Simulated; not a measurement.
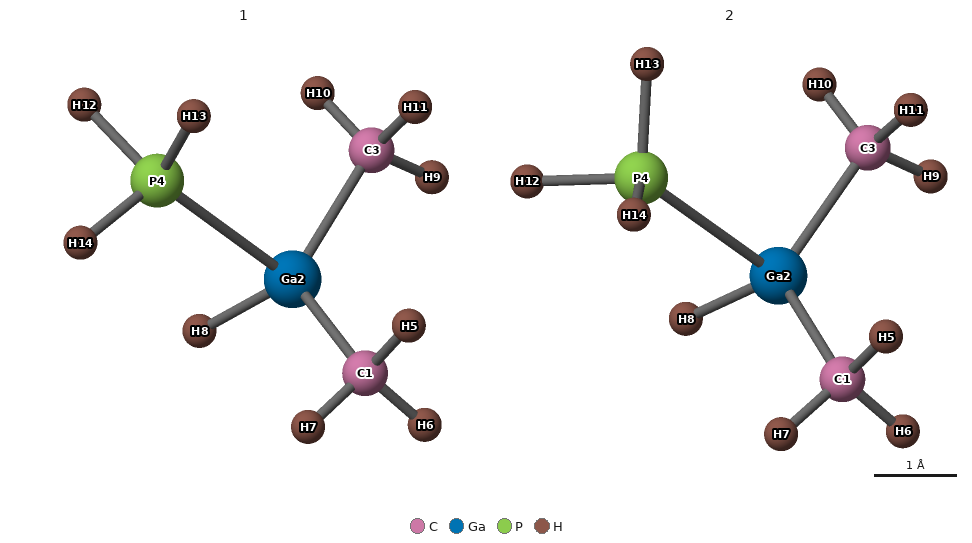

Two geometries of C₂H₁₀GaP, drawn at one scale. One is the start of a relaxation, the other its converged end. A ball-and-stick model, seen at a tilt.

These are results of an electronic-structure code, RKS PBE0-D4/def2-TZVP, not measurements. (force threshold 0.005 eV/Å; at most 150 steps)

Which one is relaxed?

Structure 1 is the relaxed one. The start comes from PBE-D4/def2-SVP. H12 moves most after the best rigid fit: 1.12 Å. Largest moves by element: H 1.12 Å, C 0.15 Å, Ga 0.07 Å, P 0.04 Å. Near-neighbour distances that change, for instance: Ga2–P4 2.633 → 2.585 Å, P4–H12 1.431 → 1.411 Å, C1–H5 1.109 → 1.093 Å, C1–Ga2 2.004 → 1.990 Å. Among other motions, groups turn about Ga2–P4 by about 60°. After 27 accepted moves (32 points after the start) the energy has fallen by 1.65 kcal/mol. The largest force component goes from 0.62 to 0.00083 eV/Å. The line search rejected the trial steps at points 9, 10, 17, 18, 24 of the run, counted from 0. The forces were under the threshold at step 7 (counted from 0), but the run went on from there. Cost: 2.4 min on 4 threads of Arm Neoverse V1, on a shared host.
